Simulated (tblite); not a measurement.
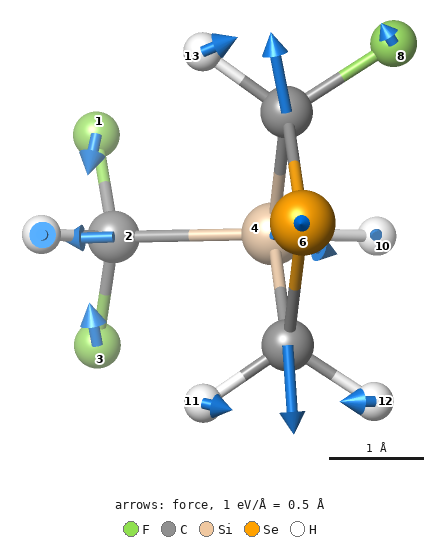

Starting geometry of C3H5F3SeSi with the computed forces as blue arrows. Style: ball-and-stick. Shown from a free direction.

Method: GFN2-xTB geometry optimisation, gas phase (tblite 0.8.0). 

Is this structure relaxed? If not, where do the atoms go?

It isn't relaxed: the largest force vector, on a C atom, is 1.93 eV/Å. The final displacements follow the starting forces only in part (cosine between the two patterns 0.33). Over 81 geometry steps the energy falls by 10.4 kcal/mol. The largest move after the best rigid fit is that of an H atom, 0.35 Å. Largest moves by element: H 0.35 Å, Se 0.34 Å, F 0.23 Å, C 0.10 Å, Si 0.04 Å. Some distances before and after: C–Si 1.858 → 1.933 Å, C–Si 1.862 → 1.911 Å, C–Se 1.952 → 1.999 Å, C–H 1.125 → 1.100 Å. Bond angles that change, for instance: Si–C–H 113.4° → 121.9°, Si–C–H 109.8° → 116.7°, C–Si–H 114.4° → 120.9°.

The GFN2-xTB geometry optimisation behind this (13 atoms in its input) needed 0.92 s (wall time) on one thread of Arm Neoverse N1, with a peak memory of 0.18 GiB. The host was shared with other jobs, which can slow a run.
